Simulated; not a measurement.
# Ga₂Se₂ 4 layers from above and from the side

Ga₂Se₂ 4 layers; a = 3.771 Å in the plane. Cell and atoms were relaxed with PBE with D3(BJ) dispersion.

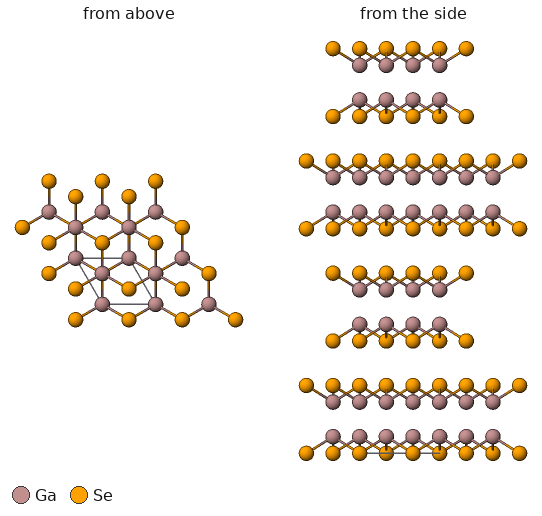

Eight layers lie on one another. The gap between them, from the highest nuclei of one to the lowest of the next, measures 2.44 or 3.14 Å, and no bonds cross it. Atoms on its two sides lie straight above one another. Around each Ga lie three Se, 2.47–2.48 Å away.

Measured cost: 11 min on 4 threads of Intel Xeon Platinum 8488C (Sapphire Rapids), shared host (cell relaxation, PBE-D3(BJ), GaSe, 16 atoms, k-mesh 12×12×1, cutoff 420 eV).
